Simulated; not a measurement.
# Barriers and T(E) in SiC/BP/TaC, part 4 of 5

Is SiC/BP/TaC a contact for electrons or for holes? The semiconductor is SiC zinc blende(111), undoped, with its far face capped by hydrogen, and the metal is TaC rock salt(111), with BP zinc blende(111) between them (whole bilayers). After relaxation the nearest pair at the metal is C–B at 2.46 Å, at a slant. The common net has a side of 3.097 Å, which strains the semiconductor by +0.0 %, the layer between by -3.7 % and the metal by -2.2 %, against typed lattice constants near PBE's. The first steps treat the bulk crystals alone.

PBE DFT, plane waves, PAW files (the session's first sound run).

So far, transmission at the Fermi level (a spin, zone mean): step 5 (the contact's transmission, atomic planes in the barrier 4 …) 0.00403. Also channels of the lower lead: step 5 0.0278.

## 6. T(E) from the semiconductor into the metal, atomic planes in the barrier 6, gap between the electrodes 9.96 Å

Level of this step: PBE DFT, plane waves, PAW files; ballistic transmission by layer matching between semi-infinite leads.

System of this step: SiC/BP/TaC. The cell holds 34 atoms: 14 C, 7 Si, 3 P, 3 B, 6 Ta and 1 H. Its edges and angles: a = 3.097 Å, b = 3.097 Å, c = 56.455 Å, α = 90.0°, β = 90.0°, γ = 120.0°. Regions: left electrode, 14 atoms (7 C and 7 Si); barrier, 6 atoms (3 P and 3 B); right electrode, 13 atoms (7 C and 6 Ta). Vacuum lies along c.

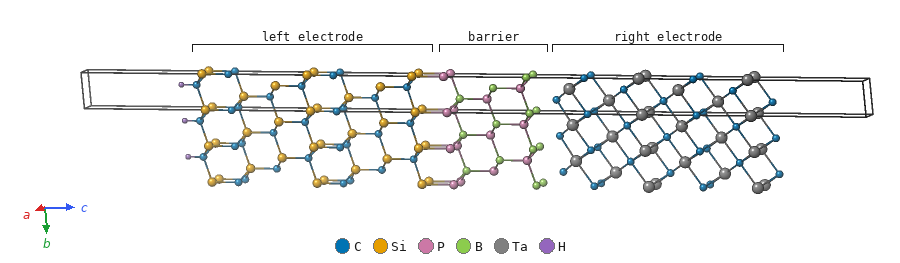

The cell of this step (carbon blue, silicon orange, phosphorus pink, boron green, tantalum grey, hydrogen purple). Bonds to atoms that aren't drawn are left out. 1×3×1 cells are drawn. Some periodic images of atoms are drawn too.

A thicker layer between them.

input.yaml

```yaml
crystal:
  lattice:
    - [3.097, 0.0, 0.0]
    - [-1.5485, 2.6820806755, 0.0]
    - [0.0, 0.0, 56.4554269068]
  atoms:
    - { symbol: C, position: [0.66666667, 0.33333333, 0.1434760207] }
    - { symbol: Si, position: [0.0, 0.0, 0.1546726296] }
    - { symbol: C, position: [0.0, 0.0, 0.1882666205] }
    - { symbol: Si, position: [0.33333333, 0.66666667, 0.1994632294] }
    - { symbol: C, position: [0.33333333, 0.66666667, 0.2330572202] }
    - { symbol: Si, position: [0.66666667, 0.33333333, 0.2442538291] }
    - { symbol: C, position: [0.66666667, 0.33333333, 0.27784782] }
    - { symbol: Si, position: [0.0, 0.0, 0.2890444289] }
    - { symbol: C, position: [0.0, 0.0, 0.3226384197] }
    - { symbol: Si, position: [0.33333333, 0.66666667, 0.3338350286] }
    - { symbol: C, position: [0.33333333, 0.66666667, 0.3674290195] }
    - { symbol: Si, position: [0.66666667, 0.33333333, 0.3786256284] }
    - { symbol: C, position: [0.66666667, 0.33333333, 0.4125405991] }
    - { symbol: Si, position: [0.0, 0.0, 0.4231040232] }
    - { symbol: P, position: [0.0, 0.0, 0.4637424503] }
    - { symbol: B, position: [0.33333333, 0.66666667, 0.4757441218] }
    - { symbol: P, position: [0.33333333, 0.66666667, 0.5107034795] }
    - { symbol: B, position: [0.66666667, 0.33333333, 0.5225953855] }
    - { symbol: P, position: [0.66666667, 0.33333333, 0.5577439927] }
    - { symbol: B, position: [0.0, 0.0, 0.5694770792] }
    - { symbol: C, position: [0.33333333, 0.66666667, 0.5995320239] }
    - { symbol: Ta, position: [0.66666667, 0.33333333, 0.6202827572] }
    - { symbol: C, position: [0.0, 0.0, 0.6435452262] }
    - { symbol: Ta, position: [0.33333333, 0.66666667, 0.6667915413] }
    - { symbol: C, position: [0.66666667, 0.33333333, 0.6900378564] }
    - { symbol: Ta, position: [0.0, 0.0, 0.7132841715] }
    - { symbol: C, position: [0.33333333, 0.66666667, 0.7365304866] }
    - { symbol: Ta, position: [0.66666667, 0.33333333, 0.7597768017] }
    - { symbol: C, position: [0.0, 0.0, 0.7830231168] }
    - { symbol: Ta, position: [0.33333333, 0.66666667, 0.8062694319] }
    - { symbol: C, position: [0.66666667, 0.33333333, 0.829515747] }
    - { symbol: Ta, position: [0.0, 0.0, 0.8527620621] }
    - { symbol: C, position: [0.33333333, 0.66666667, 0.8760083772] }
    - { symbol: H, position: [0.66666667, 0.33333333, 0.1239916228] }
kpoints:
  mp_grid: { grid: [12, 12, 1] }
scf:
  occupations: { method: fermi_dirac, width: 0.1 }
  max_iter: 150
hamiltonian:
  xc: pbe
efield:
  axis: 3
  dipole_correction: true
output:
  transmission:
    kmesh: [18, 18]
    e_range: [-2.5, 2.5]
    de: 0.05
    leads: [[5, 7], [26, 28]]
  dos: { projected: true, e_range: [-6, 5], de: 0.05 }
  write_potential: true
  write_density: true
  volumetric_format: npy
```

Launch:

```sh
$ dft run input.yaml --threads 4 --pin off --max-ram 16384MiB --backend cpu --events-out ev --progress --plain --runs-dir out
```

Numbers of over 12 decimals in the logs are rounded to 6 here.

The program printed:

```text
[...]
Crystal: 34 atoms, lattice volume = 468.942 Å³
Basis set: ecut = 420 eV, 9129 PW (Γ)
Bands: 128, of which v1, the nominal top of the filled ones, is band 94 counted from 1 (93 counted from 0)
Symmetry: 6 space group operations
[...]
k-points: 19 of 144 (time reversal used)
[...]
SCF iter   1: F=—  HF=-70313.066941 eV  |F-HF|=—  |Δ(HF+E_count)|=         —  Δρ=1.02e-2  dr2=1.64e1  ethr=1.77e-3  p=-0.161 e·Å  D=-6.20e-2 V/Å  ΔV_dip=3.50 eV  dr2_dipole=8.02e0  V_vac-E_F(+/−)=6.17/2.61 eV  ⟨swp⟩=8.6  Hψ=13592  notcnv=0  defer=89
[...]
SCF iter  13: F=-70312.746154 eV  HF=-70312.746154 eV  |F-HF|=5.17e-8  |Δ(HF+E_count)|=   2.23e-8  Δρ=1.48e-6  dr2=5.32e-8  ethr=5.35e-11  p=-0.178 e·Å  D=-6.86e-2 V/Å  ΔV_dip=3.87 eV  dr2_dipole=1.31e-8  V_vac-E_F(+/−)=6.66/2.79 eV  ⟨swp⟩=17.9  Hψ=11293  notcnv=0
[...]
SCF 1 converged in 13 iterations: F = -70312.746154 eV  dr2 = 5.32e-8
[...]
transmission: 177 of 1739 steps passed
transmission: 349 of 1739 steps passed
[...]
transmission: 1739 of 1739 steps passed
[...]
SCF converged after 13 iterations
Free energy (F): -70312.746154 eV
[...]
Internal energy: -70312.545805 eV  (E = F + TS)
E sigma→0 (E₀):  -70312.645980 eV
Entropy (-TS):   -0.200348 eV (-5.893 meV/atom)
Fermi energy:    9.491920 eV
Dipole field:    D = -0.068529 V/Å  (p = -0.177595 e·Å, saw-weighted, corrected)
Work function:   Φ+ = 6.6603 eV   Φ− = 2.7919 eV
[...]
--- Band table (eV; the first three rows and the last of 19) ---
  k-point 0: bands = [... 90 lower, 9.3033, 9.3033, 9.3735, 9.3735, 9.6078, 9.9865, 9.9865, 10.1725, ... 30 higher]
  k-point 1: bands = [... 90 lower, 8.8526, 9.0191, 9.4544, 9.5969, 9.9793, 10.0786, 10.3817, 10.4548, ... 30 higher]
  k-point 2: bands = [... 90 lower, 8.6053, 8.8706, 9.0563, 9.4608, 9.7462, 10.2715, 10.2798, 10.4634, ... 30 higher]
  k-point 18: bands = [... 90 lower, 8.5044, 8.8239, 10.1595, 10.5746, 10.5934, 10.6172, 11.1088, 11.1483, ... 30 higher]
--- Transmission ---
  basis      : 73 plane waves across, 47 finite elements along
  points     : 37, standing for a mesh of 18 x 18
[...]
channels       : 9.259259e-3 a spin
[...]
slowest decay  : 0.0384 /Å at (0.4444, 0.0000)
[...]
channels       : 1.203704e0 a spin
[...]
slowest decay  : 0.3062 /Å at (0.3333, 0.3333)
  junction   : crystal 0 to crystal 1, 16.95 to 40.39 Å
    transmission   : 6.011984e-4 a spin
[...]
```

The job ended after 1.7 min (4 threads of Intel Xeon Platinum 8488C (Sapphire Rapids), shared host; peak memory 2.4 GiB; 6.5 min of CPU time).

Numbers from this step:

```yaml
free_energy: -70312.7462 eV
fermi_energy: 9.492 eV
transmission_at_the_fermi_level_a_spin_zone_mean: 6.01e-4
channels_of_the_lower_lead: 0.009259
potential_step_in_the_lower_lead: 124.9 meV
potential_step_in_the_upper_lead: 78.5 meV
```

One spin. Table of transmission, zone mean by energy, zero at the Fermi level:

```
energy (eV)  transmission, zone mean
    -2.5000                   0.0829
    -2.2500                   0.0624
    -2.0500                   0.0606
    -2.0000                   0.0466
    -1.7500                   0.0369
    -1.5000                   6.8e-7
    -1.2500                        0
    -1.0000                        0
    -0.7500                        0
    -0.5000                        0
    -0.2500                        0
     0.0000                   6.0e-4
     0.2500                  0.00390
     0.5000                  0.00634
     0.7500                   0.0120
     1.0000                   0.0213
     1.2500                   0.0473
     1.5000                   0.0850
     1.7500                    0.142
     2.0000                    0.153
     2.2500                    0.217
     2.3000                    0.226
     2.5000                    0.122
```

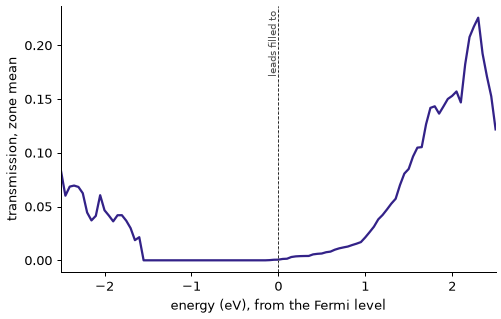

Transmission, zone mean against energy.

One spin. Table of open channels, zone mean by energy, zero at the Fermi level:

```
energy (eV)  lower lead  upper lead
    -2.5000        1.05       0.481
    -2.2500       0.713       0.352
    -2.0000       0.472       0.333
    -1.7500       0.287       0.398
    -1.5000      0.0463       0.627
    -1.2500           0       0.793
    -1.0000           0       0.861
    -0.7500           0       0.972
    -0.5000           0        1.06
    -0.2500           0        1.11
     0.0000     0.00926        1.20
     0.2500      0.0648        1.33
     0.5000       0.120        1.43
     0.7500       0.176        1.43
     1.0000       0.306        1.65
     1.2500       0.343        1.78
     1.5000       0.398        1.67
     1.7500       0.528        1.75
     2.0000       0.602        2.10
     2.2500       0.639        2.12
     2.5000       0.861        2.16
```

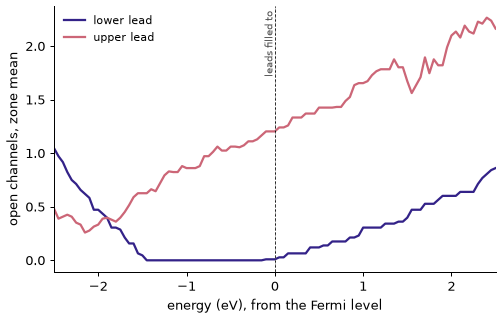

Open channels, zone mean, plotted against energy.

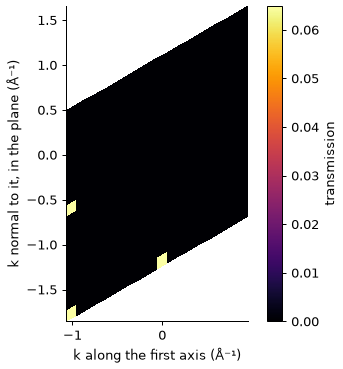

Transmission over k1 and k2. At 0.0000 eV from the Fermi level.

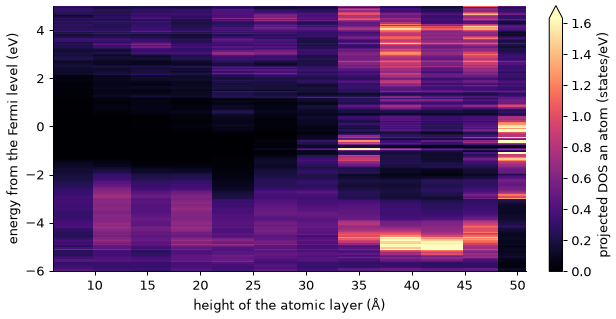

Projected DOS an atom over height of the atomic layer and energy from the Fermi level. Layers: H C Si C Si C Si C Si C Si C Si C Si P B P B P B C Ta C Ta C Ta C Ta C Ta C Ta C; projections on atoms miss part of the total, and the computed bands can run out at the top of the range; a column is the mean of 3 neighbouring layers, the last of those left over.

The semiconductor's channels close between -1.50 and -0.10 eV. In the worse lead the potential repeats within 125 meV, which the program flags as too much for a lead, so a field runs through the lead, as a polar stacking gives, or the lead is short. At one or more of this run's solves the program warned of density in the dipole ramp over its bound, where dipole, forces and levels can be off.

## 7. T(E) from the semiconductor into the metal, atomic planes in the barrier 8, gap between the electrodes 12.62 Å

System of this step: SiC/BP/TaC. The cell holds 36 atoms: 14 C, 7 Si, 4 P, 4 B, 6 Ta and 1 H. Its edges and angles: a = 3.097 Å, b = 3.097 Å, c = 59.111 Å, α = 90.0°, β = 90.0°, γ = 120.0°. Regions: left electrode, 14 atoms (7 C and 7 Si); barrier, 8 atoms (4 P and 4 B); right electrode, 13 atoms (7 C and 6 Ta). Vacuum lies along c.

A thicker layer between them.

input.yaml

```yaml
crystal:
  lattice:
    - [3.097, 0.0, 0.0]
    - [-1.5485, 2.6820806755, 0.0]
    - [0.0, 0.0, 59.1111191616]
  atoms:
    - { symbol: C, position: [0.66666667, 0.33333333, 0.1370300565] }
    - { symbol: Si, position: [0.0, 0.0, 0.147723634] }
    - { symbol: C, position: [0.0, 0.0, 0.1798083437] }
    - { symbol: Si, position: [0.33333333, 0.66666667, 0.1905019212] }
    - { symbol: C, position: [0.33333333, 0.66666667, 0.2225866309] }
    - { symbol: Si, position: [0.66666667, 0.33333333, 0.2332802084] }
    - { symbol: C, position: [0.66666667, 0.33333333, 0.2653649181] }
    - { symbol: Si, position: [0.0, 0.0, 0.2760584956] }
    - { symbol: C, position: [0.0, 0.0, 0.3081432052] }
    - { symbol: Si, position: [0.33333333, 0.66666667, 0.3188367828] }
    - { symbol: C, position: [0.33333333, 0.66666667, 0.3509214924] }
    - { symbol: Si, position: [0.66666667, 0.33333333, 0.3616150699] }
    - { symbol: C, position: [0.66666667, 0.33333333, 0.3940063387] }
    - { symbol: Si, position: [0.0, 0.0, 0.4040951786] }
    - { symbol: P, position: [0.0, 0.0, 0.4429078382] }
    - { symbol: B, position: [0.33333333, 0.66666667, 0.4543703092] }
    - { symbol: P, position: [0.33333333, 0.66666667, 0.4877590437] }
    - { symbol: B, position: [0.66666667, 0.33333333, 0.4991166807] }
    - { symbol: P, position: [0.66666667, 0.33333333, 0.5326861622] }
    - { symbol: B, position: [0.0, 0.0, 0.5440437992] }
    - { symbol: P, position: [0.0, 0.0, 0.5776132807] }
    - { symbol: B, position: [0.33333333, 0.66666667, 0.5888192335] }
    - { symbol: C, position: [0.66666667, 0.33333333, 0.6175238962] }
    - { symbol: Ta, position: [0.0, 0.0, 0.6373423587] }
    - { symbol: C, position: [0.33333333, 0.66666667, 0.659559712] }
    - { symbol: Ta, position: [0.66666667, 0.33333333, 0.6817616372] }
    - { symbol: C, position: [0.0, 0.0, 0.7039635623] }
    - { symbol: Ta, position: [0.33333333, 0.66666667, 0.7261654875] }
    - { symbol: C, position: [0.66666667, 0.33333333, 0.7483674126] }
    - { symbol: Ta, position: [0.0, 0.0, 0.7705693378] }
    - { symbol: C, position: [0.33333333, 0.66666667, 0.7927712629] }
    - { symbol: Ta, position: [0.66666667, 0.33333333, 0.8149731881] }
    - { symbol: C, position: [0.0, 0.0, 0.8371751132] }
    - { symbol: Ta, position: [0.33333333, 0.66666667, 0.8593770383] }
    - { symbol: C, position: [0.66666667, 0.33333333, 0.8815789635] }
    - { symbol: H, position: [0.66666667, 0.33333333, 0.1184210365] }
kpoints:
  mp_grid: { grid: [12, 12, 1] }
scf:
  occupations: { method: fermi_dirac, width: 0.1 }
  max_iter: 150
hamiltonian:
  xc: pbe
efield:
  axis: 3
  dipole_correction: true
output:
  transmission:
    kmesh: [18, 18]
    e_range: [-2.5, 2.5]
    de: 0.05
    leads: [[5, 7], [28, 30]]
  dos: { projected: true, e_range: [-6, 5], de: 0.05 }
  write_potential: true
  write_density: true
  volumetric_format: npy
```

The program printed:

```text
[...]
Crystal: 36 atoms, lattice volume = 491.001 Å³
Basis set: ecut = 420 eV, 9533 PW (Γ)
Bands: 134, of which v1, the nominal top of the filled ones, is band 98 counted from 1 (97 counted from 0)
Symmetry: 6 space group operations
[...]
k-points: 19 of 144 (time reversal used)
[...]
points     : 37, standing for a mesh of 18 x 18
[...]
channels       : 9.259259e-3 a spin
[...]
slowest decay  : 0.0537 /Å at (0.4444, 0.0000)
[...]
channels       : 1.203704e0 a spin
[...]
slowest decay  : 0.3061 /Å at (0.3333, 0.3333)
  junction   : crystal 0 to crystal 1, 16.95 to 43.05 Å
    transmission   : 1.621092e-4 a spin
[...]
[key lines of the parts left out:]
SCF converged after 14 iterations
Free energy (F): -71225.072522 eV
Fermi energy:    9.531662 eV
Dipole field:    D = -0.065311 V/Å  (p = -0.177217 e·Å, saw-weighted, corrected)
Work function:   Φ+ = 6.6636 eV   Φ− = 2.8032 eV
```

It took 1.8 min on 4 threads; peak memory 2.6 GiB.

The semiconductor's channels close between -1.50 and -0.05 eV. In the worse lead the potential repeats within 120 meV, which the program flags as too much for a lead, so a field runs through the lead, as a polar stacking gives, or the lead is short. At one or more of this run's solves the program warned of density in the dipole ramp over its bound, where dipole, forces and levels can be off.

## 8. The series together

Times are for 4 threads of Intel Xeon Platinum 8488C (Sapphire Rapids), shared host. The series side by side:

```
no.  gap between the electrodes (Å)  potential step in the lower lead (meV)     time  memory (GiB)
  1                             7.3                                   126.1     95 s           2.2
  2                            9.96                                   124.9  1.7 min           2.4
  3                           12.62                                   120.3  1.8 min           2.6
```

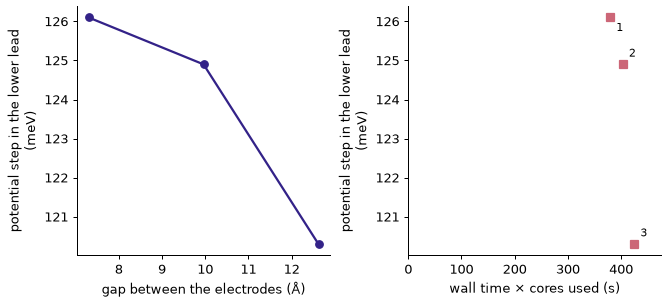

The series as plots; the last panel sets the first result against cost, with the runs numbered as in the table.

The runs together. The transmission, zone mean by energy, zero at the Fermi level:

```
energy (eV)      7.3     9.96    12.62
     -2.500   0.0771   0.0829   0.0956
     -2.300   0.0777   0.0683   0.0607
     -2.000   0.0543   0.0466   0.0283
     -1.500        0   6.8e-7   2.4e-6
     -1.000        0        0        0
     -0.500        0        0        0
      0.000  0.00403   6.0e-4   1.6e-4
      0.500   0.0161  0.00634  0.00282
      1.000   0.0373   0.0213   0.0182
      1.500   0.0936   0.0850   0.0460
      1.750    0.196    0.142    0.104
      2.000    0.169    0.153    0.183
      2.300    0.267    0.226    0.184
      2.350    0.294    0.192    0.187
      2.500    0.268    0.122    0.196
```

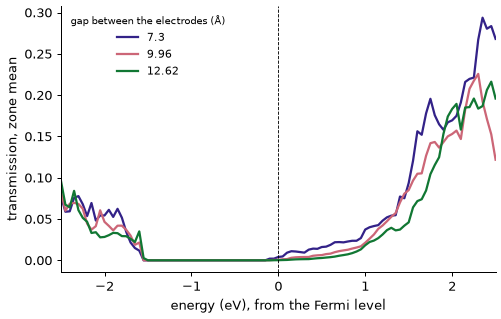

Transmission, zone mean, plotted against energy.

[end of part 4 of 5]

[Logs are printed without paths, hosts, clocks, repeated set-up lines and the standing remarks that a program may print on its own settings, such as how far it seeks lower states.]

[Hosts, paths, dates, database ids (printed as entryN), source tags and the programs' standing remarks are cut or masked in the printed files.]
